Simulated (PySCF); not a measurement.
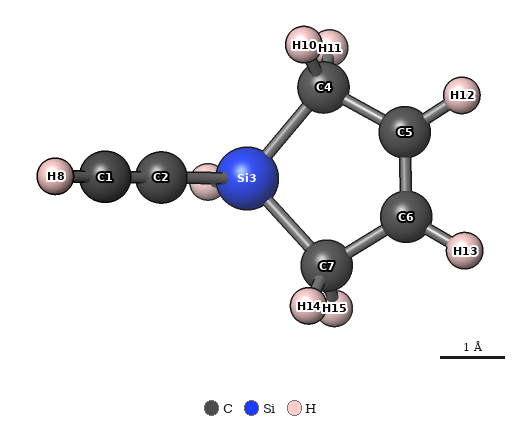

The input geometry of run A (ball-and-stick view, seen at a tilt; atoms are numbered from 1 in the order of the input).

## Two runs on C₆H₈Si

System: C₆H₈Si, SMILES C#C[SiH]1CC=CC1.
Method of run A: GIAO PBE0/pcSseg-1 NMR shielding, non-relativistic, gas phase (PySCF 2.14.0).

The geometry comes from this level: PBE0-D3(BJ)/def2-SVP. Text and figures count atoms from 1; the logs count them from 0 in places.

### Input, run A
```
{"job": {"kind": "nmr", "xc": "PBE0", "basis": "pcSseg-1"}, "charge": 0, "multiplicity": 1}
C      3.291592    -0.653293    -0.173102
C      2.135817    -0.413274    -0.471475
Si     0.386025    -0.051634    -0.903675
C     -0.826852    -1.275346    -0.106953
C     -1.639637    -0.381954     0.793637
C     -1.378376     0.932966     0.832122
C     -0.275252     1.496305    -0.025707
H      4.313796    -0.862858     0.088418
H      0.288940     0.011687    -2.391951
H     -0.308371    -2.067278     0.459971
H     -1.459380    -1.792028    -0.849279
H     -2.435465    -0.813552     1.411217
H     -1.956069     1.601068     1.480934
H      0.499998     1.996068     0.579896
H     -0.652513     2.257194    -0.730620
```

The first line tells a small driver script what to run in PySCF; the rest is the geometry in Å.

Launched with:
```bash
OMP_NUM_THREADS=1 python <driver script> task.json out
```

Hardware: 1 CPU thread, shared host.

### Output (run A)
```
coarse grid: 13104 points
cycle   1  E = -522.3235580318  dE =  7.547e-01  |g| = 4.764e-01  |ddm| = 3.612e+00
cycle   2  E = -522.3091346567  dE =  1.442e-02  |g| = 5.309e-01  |ddm| = 9.684e-01
cycle   3  E = -522.3795005292  dE = -7.037e-02  |g| = 1.385e-01  |ddm| = 5.188e-01
cycle   4  E = -522.3838521995  dE = -4.352e-03  |g| = 4.855e-02  |ddm| = 1.189e-01
cycle   5  E = -522.3844294017  dE = -5.772e-04  |g| = 1.182e-02  |ddm| = 4.370e-02
cycle   6  E = -522.3844647752  dE = -3.537e-05  |g| = 2.490e-03  |ddm| = 1.431e-02
cycle   7  E = -522.3844665295  dE = -1.754e-06  |g| = 3.056e-04  |ddm| = 2.931e-03
final grid: 122152 points
cycle   8  E = -522.4280980168  dE = -2.318e-05  |g| = 6.703e-03  |ddm| = 2.759e-02
cycle   9  E = -522.4280940787  dE =  3.938e-06  |g| = 7.795e-03  |ddm| = 1.315e-02
cycle  10  E = -522.4281102945  dE = -1.622e-05  |g| = 5.325e-04  |ddm| = 7.144e-03
cycle  11  E = -522.4281103597  dE = -6.519e-08  |g| = 2.016e-04  |ddm| = 7.392e-04
cycle  12  E = -522.4281103678  dE = -8.115e-09  |g| = 1.072e-04  |ddm| = 2.305e-04
cycle  13  E = -522.4281103706  dE = -2.807e-09  |g| = 2.719e-05  |ddm| = 8.783e-05
cycle  14  E = -522.4281103708  dE = -1.728e-10  |g| = 5.704e-06  |ddm| = 2.462e-05
converged SCF energy = -522.4281103708

GIAO shielding tensors (ppm)
atom      isotropic    diamagn.    paramagn.     s11        s22        s33       span
  0 C       79.691     261.218    -181.527     -1.968     -1.816    242.855    244.823
  1 C       95.409     258.090    -162.681     -3.970     -1.477    291.673    295.643
  2 Si     380.357     880.092    -499.735    331.456    382.205    427.411     95.955
  3 C      165.278     253.985     -88.706    153.851    157.114    184.870     31.019
  4 C       43.924     254.933    -211.009    -68.193     61.910    138.056    206.250
  5 C       43.913     254.942    -211.030    -68.211     61.901    138.049    206.260
  6 C      165.251     253.981     -88.730    153.818    157.058    184.877     31.060
  7 H       28.885      31.768      -2.883     23.971     24.077     38.606     14.635
  8 H       26.610      27.403      -0.793     23.395     24.478     31.958      8.562
  9 H       29.535      30.416      -0.881     25.353     27.542     35.712     10.359
 10 H       29.565      29.361       0.205     25.265     26.973     36.459     11.194
 11 H       25.218      29.773      -4.555     22.893     25.545     27.216      4.323
 12 H       25.215      29.777      -4.561     22.894     25.545     27.206      4.312
 13 H       29.534      30.420      -0.886     25.355     27.537     35.711     10.356
 14 H       29.565      29.365       0.200     25.265     26.974     36.455     11.190
```

The input of run B differs as follows (lines with − go, lines with + come):
```diff
-"xc": "PBE0"
+"xc": "PBE"
+"pop": false
```

How does run B compare with run A?

The total energies belong to different methods, so their difference says nothing on which is more stable or more accurate. The HOMO goes from −7.13 to −6.03 eV. The LUMO goes from −0.02 to −0.95 eV. Of all shieldings, the largest change is that of Si3, by −14.0 ppm. The functional changes from PBE0 to PBE. Exact exchange removes part of the self-interaction error of semilocal functionals, which pushes filled and empty levels apart. The SCF takes 16 iterations against 14.

### Output (run B)
```
coarse grid: 13104 points
cycle   1  E = -522.1907824528  dE =  6.073e-01  |g| = 6.821e-01  |ddm| = 3.706e+00
cycle   2  E = -521.9974437044  dE =  1.933e-01  |g| = 1.068e+00  |ddm| = 1.684e+00
cycle   3  E = -522.2923716462  dE = -2.949e-01  |g| = 3.073e-01  |ddm| = 1.182e+00
cycle   4  E = -522.3157418208  dE = -2.337e-02  |g| = 9.537e-02  |ddm| = 2.652e-01
cycle   5  E = -522.3180040529  dE = -2.262e-03  |g| = 2.618e-02  |ddm| = 9.864e-02
cycle   6  E = -522.3181803207  dE = -1.763e-04  |g| = 6.427e-03  |ddm| = 3.391e-02
cycle   7  E = -522.3181928690  dE = -1.255e-05  |g| = 1.278e-03  |ddm| = 9.846e-03
cycle   8  E = -522.3181933001  dE = -4.312e-07  |g| = 3.791e-04  |ddm| = 1.803e-03
final grid: 122152 points
cycle   9  E = -522.3778103036  dE = -1.987e-05  |g| = 1.179e-02  |ddm| = 3.762e-02
cycle  10  E = -522.3777530537  dE =  5.725e-05  |g| = 1.865e-02  |ddm| = 2.842e-02
cycle  11  E = -522.3778472375  dE = -9.418e-05  |g| = 1.866e-03  |ddm| = 1.834e-02
cycle  12  E = -522.3778480034  dE = -7.659e-07  |g| = 9.172e-04  |ddm| = 2.618e-03
cycle  13  E = -522.3778481999  dE = -1.965e-07  |g| = 3.536e-04  |ddm| = 9.098e-04
cycle  14  E = -522.3778482305  dE = -3.058e-08  |g| = 9.867e-05  |ddm| = 3.059e-04
cycle  15  E = -522.3778482327  dE = -2.193e-09  |g| = 3.622e-05  |ddm| = 9.709e-05
cycle  16  E = -522.3778482331  dE = -3.636e-10  |g| = 5.793e-06  |ddm| = 3.896e-05
converged SCF energy = -522.3778482331

GIAO shielding tensors (ppm)
atom      isotropic    diamagn.    paramagn.     s11        s22        s33       span
  0 C       79.126     259.390    -180.264     -1.435     -1.140    239.953    241.388
  1 C       92.280     256.987    -164.707     -6.841     -3.850    287.532    294.373
  2 Si     366.343     881.783    -515.440    315.940    368.332    414.757     98.818
  3 C      158.510     253.891     -95.381    146.283    149.546    179.699     33.416
  4 C       41.221     254.087    -212.866    -63.282     55.864    131.081    194.362
  5 C       41.207     254.096    -212.888    -63.302     55.855    131.069    194.371
  6 C      158.481     253.886     -95.406    146.242    149.492    179.707     33.466
  7 H       28.906      32.188      -3.282     24.131     24.225     38.361     14.230
  8 H       26.418      27.679      -1.261     23.273     24.356     31.626      8.354
  9 H       29.339      30.321      -0.982     25.352     27.545     35.120      9.768
 10 H       29.355      29.213       0.142     25.214     27.018     35.832     10.617
 11 H       25.170      29.757      -4.587     23.025     25.564     26.922      3.897
 12 H       25.168      29.761      -4.593     23.027     25.563     26.913      3.886
 13 H       29.338      30.325      -0.987     25.354     27.540     35.120      9.766
 14 H       29.354      29.217       0.137     25.215     27.020     35.827     10.613
```

### The two runs side by side

| quantity | run A | run B |
| --- | --- | --- |
| outcome | converged | converged |
| total energy (hartree) | −522.428110 | −522.377848 |
| HOMO (eV) | −7.13 | −6.03 |
| LUMO (eV) | −0.02 | −0.95 |
| dipole moment (D) | 0.32 | 0.34 |
| shielding of C1 (ppm) | 79.7 | 79.1 |
| shielding of C2 (ppm) | 95.4 | 92.3 |
| shielding of Si3 (ppm) | 380.4 | 366.3 |
| shielding of C4 (ppm) | 165.3 | 158.5 |
| shielding of C5 (ppm) | 43.9 | 41.2 |
| shielding of C6 (ppm) | 43.9 | 41.2 |
| shielding of C7 (ppm) | 165.3 | 158.5 |
| SCF iterations | 14 | 16 |
| basis functions | 166 | 166 |
| wall time (shared host) | 27 s | 27 s |

Hardware used for the timed runs behind this: one thread of Arm Neoverse V2. The machines were shared with other jobs.
